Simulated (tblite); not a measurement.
# C₃H₉NO₂Si: geometry relaxation

C₃H₉NO₂Si, computed with GFN2-xTB geometry optimisation, gas phase (tblite 0.8.0).

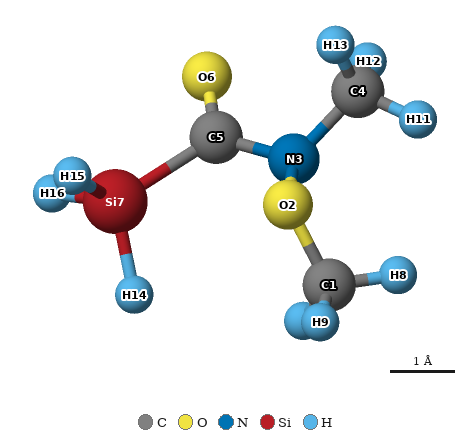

Fig. 1: The input geometry (ball-and-stick view, seen at a tilt; atoms are numbered from 1 in the order of the input).

### The input
```
{"job": {"xc": "GFN2-xTB", "basis": "xTB", "kind": "relax"}, "charge": 0, "multiplicity": 1}
C     -1.531300    -1.371100    -0.170000
O     -0.621100    -0.470600    -0.803200
N     -0.322100     0.578800     0.116000
C     -1.032000     1.794800    -0.300800
C      1.021000     0.702200     0.441900
O      1.527600     1.754000     0.817800
Si     2.220900    -0.775600     0.365400
H     -2.492300    -0.863400     0.003200
H     -1.696100    -2.218900    -0.839600
H     -1.143700    -1.744100     0.782400
H     -2.100200     1.570200    -0.404500
H     -0.896400     2.563000     0.464800
H     -0.628900     2.139900    -1.235400
H      1.547000    -2.044500     0.780100
H      2.755500    -0.991500    -1.002200
H      3.384500    -0.614400     1.295700
```

The first line tells a small driver script what to run in tblite; the rest is the geometry in Å.

Run as:
```bash
OMP_NUM_THREADS=1 python <driver script> task.json out
```

### Output
```
step      E/eV     max force
  0    -645.96190    1.286
  1    -646.03965    0.723
  2    -646.09028    0.641
  3    -646.11328    0.406
  4    -646.13650    0.396
  5    -646.16210    0.355
  6    -646.17763    0.339
  7    -646.19100    0.294
  8    -646.19977    0.246
  9    -646.20765    0.221
 10    -646.21401    0.202
 11    -646.21849    0.160
 12    -646.22130    0.152
 13    -646.22390    0.129
 14    -646.22701    0.151
 15    -646.23024    0.129
 16    -646.23291    0.120
 17    -646.23504    0.124
 18    -646.23713    0.132
 19    -646.23949    0.138
 20    -646.24177    0.116
 21    -646.24366    0.094
 22    -646.24545    0.099
 23    -646.24750    0.112
 24    -646.24967    0.141
 25    -646.25155    0.135
 26    -646.25300    0.108
 27    -646.25428    0.096
 28    -646.25567    0.098
 29    -646.25710    0.097
 30    -646.25837    0.081
 31    -646.25949    0.069
 32    -646.26050    0.071
 33    -646.26129    0.070
 34    -646.26190    0.063
 35    -646.26243    0.055
 36    -646.26293    0.050
 37    -646.26346    0.057
 38    -646.26412    0.075
 39    -646.26507    0.091
 40    -646.26656    0.104
 41    -646.26871    0.129
 42    -646.27126    0.133
 43    -646.27376    0.118
 44    -646.27551    0.109
 45    -646.27669    0.094
 46    -646.27752    0.068
 47    -646.27797    0.089
 48    -646.27847    0.058
 49    -646.27894    0.048
 50    -646.27936    0.053
 51    -646.27974    0.052
 52    -646.28008    0.047
 53    -646.28051    0.052
 54    -646.28109    0.066
 55    -646.28177    0.072
 56    -646.28237    0.052
 57    -646.28283    0.055
 58    -646.28321    0.052
 59    -646.28364    0.064
 60    -646.28435    0.066
 61    -646.28525    0.063
 62    -646.28617    0.072
 63    -646.28692    0.060
 64    -646.28742    0.049
 65    -646.28776    0.043
 66    -646.28811    0.046
 67    -646.28852    0.048
 68    -646.28897    0.051
 69    -646.28936    0.060
 70    -646.28976    0.053
 71    -646.29019    0.060
 72    -646.29068    0.056
 73    -646.29105    0.042
 74    -646.29123    0.026
 75    -646.29132    0.025
 76    -646.29139    0.021
 77    -646.29149    0.017
 78    -646.29157    0.018
 79    -646.29163    0.016
 80    -646.29167    0.017
 81    -646.29173    0.018
 82    -646.29179    0.018
 83    -646.29186    0.016
 84    -646.29192    0.020
 85    -646.29199    0.023
 86    -646.29206    0.024
 87    -646.29216    0.025
 88    -646.29229    0.026
 89    -646.29245    0.029
 90    -646.29258    0.026
 91    -646.29265    0.016
 92    -646.29268    0.014
 93    -646.29270    0.014
 94    -646.29273    0.013
 95    -646.29275    0.011
 96    -646.29276    0.007
 97    -646.29277    0.005
 98    -646.29277    0.005
 99    -646.29278    0.006
100    -646.29279    0.005
101    -646.29279    0.005
102    -646.29280    0.005
103    -646.29280    0.008
104    -646.29281    0.008
105    -646.29282    0.005
106    -646.29283    0.006
107    -646.29283    0.006
108    -646.29284    0.006
109    -646.29285    0.006
110    -646.29286    0.006
111    -646.29286    0.008
112    -646.29287    0.008
113    -646.29288    0.006
114    -646.29288    0.005
115    -646.29289    0.004
116    -646.29289    0.003
117    -646.29289    0.004
118    -646.29290    0.005
119    -646.29290    0.005
120    -646.29290    0.004
121    -646.29290    0.002
```

### Trajectory as extended XYZ (Å, eV, eV/Å), 7 of the 12 frames kept, from step=0 to step=121
```
16
Properties=species:S:1:pos:R:3:forces:R:3 step=0 energy=-645.96190
C    -1.5313   -1.3711   -0.1700   -0.2050   0.0890  -0.2210
O    -0.6211   -0.4706   -0.8032    0.0540  -0.4390   1.0920
N    -0.3221    0.5788    0.1160    0.5030   0.6980  -0.8480
C    -1.0320    1.7948   -0.3008   -0.1860  -0.3120   0.8440
C     1.0210    0.7022    0.4419    0.2000   0.3030   0.0570
O     1.5276    1.7540    0.8178   -0.8240  -0.3050  -0.1440
Si    2.2209   -0.7756    0.3654    0.4590  -1.1970   0.0970
H    -2.4923   -0.8634    0.0032    0.1400  -0.1290   0.0150
H    -1.6961   -2.2189   -0.8396    0.1650   0.2470  -0.0540
H    -1.1437   -1.7441    0.7824    0.0740   0.1040  -0.0920
H    -2.1002    1.5702   -0.4045    0.2760   0.0040   0.0330
H    -0.8964    2.5630    0.4648    0.0480  -0.1750  -0.0860
H    -0.6289    2.1399   -1.2354    0.0880   0.2490  -0.4830
H     1.5470   -2.0445    0.7801    0.0640   0.4330  -0.1350
H     2.7555   -0.9915   -1.0022   -0.2560   0.2330   0.2930
H     3.3845   -0.6144    1.2957   -0.6010   0.1970  -0.3680
16
Properties=species:S:1:pos:R:3:forces:R:3 step=22 energy=-646.24545
C    -1.4619   -1.3487   -0.1431   -0.0290   0.0410  -0.0210
O    -0.4647   -0.5665   -0.7815   -0.0040  -0.0480   0.0130
N    -0.1759    0.6058   -0.0762   -0.0470   0.0300  -0.0440
C    -1.0150    1.7544   -0.3308   -0.0030   0.0150   0.0340
C     1.0632    0.7179    0.4589   -0.0820   0.0550   0.0050
O     1.4291    1.7728    0.9468    0.0680  -0.0170   0.0590
Si    2.1679   -0.8423    0.3593   -0.0480   0.0040   0.0150
H    -2.3828   -0.7733   -0.0206   -0.0450  -0.0130   0.0320
H    -1.6542   -2.1834   -0.8147    0.0850   0.0120   0.0310
H    -1.1297   -1.7129    0.8342    0.0150   0.0160  -0.0720
H    -2.0693    1.4775   -0.3240    0.0640  -0.0620  -0.0270
H    -0.8259    2.4622    0.4734    0.0310   0.0440   0.0040
H    -0.7591    2.2219   -1.2854   -0.0610  -0.0260  -0.0200
H     1.4155   -2.0302    0.7701    0.0210   0.0150   0.0240
H     2.5860   -0.9720   -1.0350    0.0200  -0.0130   0.0210
H     3.2691   -0.5742    1.2802    0.0140  -0.0550  -0.0550
16
Properties=species:S:1:pos:R:3:forces:R:3 step=44 energy=-646.27551
C    -1.3753   -1.3318   -0.1796   -0.0060  -0.0070  -0.0240
O    -0.4318   -0.5015   -0.8355    0.0740   0.0180   0.0780
N    -0.1561    0.6663   -0.1206    0.0110   0.0360   0.0390
C    -1.0312    1.7918   -0.3377   -0.0010  -0.0030  -0.0280
C     1.0275    0.7164    0.5333    0.0150   0.0270  -0.0110
O     1.3717    1.7128    1.1440   -0.0220  -0.0360  -0.0280
Si    2.0969   -0.8702    0.3589   -0.0230   0.0210   0.0140
H    -2.3536   -0.8474   -0.1268   -0.0360  -0.0500  -0.0240
H    -1.4260   -2.2229   -0.7981   -0.0870  -0.0420  -0.0260
H    -1.0503   -1.6061    0.8277    0.0210   0.0630  -0.0210
H    -2.0689    1.5219   -0.1336    0.0230  -0.0090   0.0270
H    -0.7168    2.5779    0.3470    0.0300  -0.0420  -0.0180
H    -0.9479    2.1467   -1.3686   -0.0150   0.0000   0.0170
H     1.3688   -2.0264    0.8829   -0.0420  -0.0260   0.0150
H     2.4012   -1.0718   -1.0547    0.0060   0.0270   0.0040
H     3.2843   -0.6468    1.1727    0.0490   0.0220  -0.0130
16
Properties=species:S:1:pos:R:3:forces:R:3 step=66 energy=-646.28811
C    -1.3966   -1.3372   -0.2316    0.0270   0.0360  -0.0110
O    -0.3989   -0.5144   -0.8170    0.0190   0.0080  -0.0040
N    -0.1512    0.6517   -0.0872   -0.0010  -0.0130   0.0170
C    -1.0255    1.7749   -0.3091    0.0170  -0.0110   0.0050
C     1.0369    0.7239    0.5584    0.0060   0.0000  -0.0030
O     1.3638    1.7277    1.1656    0.0060  -0.0180  -0.0220
Si    2.1095   -0.8559    0.3742   -0.0120  -0.0090   0.0150
H    -2.3834   -0.8691   -0.2960    0.0190  -0.0180   0.0000
H    -1.3848   -2.2527   -0.8201   -0.0110   0.0310   0.0280
H    -1.1610   -1.5607    0.8121   -0.0240  -0.0050  -0.0190
H    -2.0355    1.5689    0.0491   -0.0080  -0.0140   0.0110
H    -0.5991    2.6009    0.2564   -0.0130   0.0340   0.0090
H    -1.0562    2.0308   -1.3700   -0.0210  -0.0080  -0.0150
H     1.3751   -1.9781    0.9646    0.0040  -0.0230  -0.0210
H     2.3504   -1.0630   -1.0515    0.0090  -0.0180   0.0210
H     3.3488   -0.6388    1.1137   -0.0170   0.0290  -0.0110
16
Properties=species:S:1:pos:R:3:forces:R:3 step=77 energy=-646.29149
C    -1.4024   -1.3200   -0.2539   -0.0020   0.0040   0.0030
O    -0.3731   -0.5152   -0.8057   -0.0160   0.0000   0.0020
N    -0.1406    0.6511   -0.0713    0.0150  -0.0020  -0.0070
C    -1.0333    1.7600   -0.2920    0.0000  -0.0030   0.0040
C     1.0515    0.7280    0.5648    0.0090  -0.0090  -0.0100
O     1.3852    1.7342    1.1633   -0.0010  -0.0060  -0.0090
Si    2.1153   -0.8591    0.3814   -0.0050   0.0120   0.0030
H    -2.3802   -0.8433   -0.3696    0.0050  -0.0130   0.0020
H    -1.3767   -2.2444   -0.8262   -0.0010   0.0080   0.0020
H    -1.2193   -1.5325    0.8026    0.0010   0.0060  -0.0130
H    -2.0211    1.5605    0.1285   -0.0070   0.0010   0.0100
H    -0.5914    2.6174    0.2119    0.0080  -0.0020   0.0100
H    -1.1243    1.9653   -1.3604   -0.0070   0.0010  -0.0110
H     1.3901   -1.9851    0.9750   -0.0050  -0.0010   0.0040
H     2.3533   -1.0903   -1.0401    0.0070   0.0010  -0.0050
H     3.3595   -0.6175    1.1033   -0.0010   0.0040   0.0140
16
Properties=species:S:1:pos:R:3:forces:R:3 step=99 energy=-646.29278
C    -1.4047   -1.3126   -0.2647   -0.0010  -0.0010   0.0000
O    -0.3773   -0.5134   -0.8278    0.0040  -0.0010   0.0010
N    -0.1306    0.6527   -0.0998   -0.0010   0.0020  -0.0010
C    -1.0390    1.7561   -0.2810   -0.0020   0.0020   0.0000
C     1.0577    0.7255    0.5416    0.0010   0.0030   0.0010
O     1.3922    1.7337    1.1372    0.0010   0.0030   0.0010
Si    2.1220   -0.8624    0.3877    0.0010  -0.0040   0.0010
H    -2.3838   -0.8409   -0.3865   -0.0040   0.0010   0.0020
H    -1.3778   -2.2445   -0.8243    0.0020   0.0000  -0.0010
H    -1.2201   -1.5098    0.7939    0.0010  -0.0030   0.0020
H    -2.0057    1.5529    0.1858    0.0000   0.0000   0.0020
H    -0.5777    2.6149    0.2036   -0.0010   0.0010  -0.0020
H    -1.1806    1.9604   -1.3440    0.0020  -0.0030   0.0010
H     1.3826   -1.9825    0.9768   -0.0020   0.0020  -0.0030
H     2.3877   -1.1065   -1.0269    0.0030   0.0010   0.0010
H     3.3475   -0.6144    1.1399   -0.0050  -0.0020  -0.0020
16
Properties=species:S:1:pos:R:3:forces:R:3 step=121 energy=-646.29290
C    -1.4018   -1.3142   -0.2632    0.0000   0.0000   0.0000
O    -0.3760   -0.5122   -0.8251    0.0000  -0.0010   0.0000
N    -0.1311    0.6542   -0.0967    0.0000   0.0010  -0.0020
C    -1.0402    1.7566   -0.2803    0.0000   0.0000   0.0010
C     1.0600    0.7293    0.5398   -0.0020   0.0000   0.0000
O     1.3974    1.7391    1.1307   -0.0010  -0.0010   0.0000
Si    2.1190   -0.8626    0.3871   -0.0010   0.0020  -0.0010
H    -2.3818   -0.8433   -0.3812    0.0010   0.0010   0.0000
H    -1.3743   -2.2437   -0.8270   -0.0010   0.0000   0.0010
H    -1.2152   -1.5160    0.7943    0.0000  -0.0010   0.0000
H    -2.0040    1.5571    0.1942   -0.0010   0.0000   0.0000
H    -0.5763    2.6192    0.1946    0.0020   0.0010   0.0000
H    -1.1880    1.9525   -1.3440    0.0000  -0.0010   0.0000
H     1.3693   -1.9821    0.9638    0.0010  -0.0020   0.0000
H     2.3964   -1.1001   -1.0263    0.0010   0.0010   0.0000
H     3.3389   -0.6249    1.1510    0.0010   0.0000   0.0010
```

### Key numbers

- outcome: converged
- total energy: −646.2929 eV
- hardware: 1 CPU thread, shared host
- wall time: 0.77 s
- peak memory: 0.18 GiB

Hardware used: one thread of AMD EPYC 7B13. The machine was shared with other jobs.
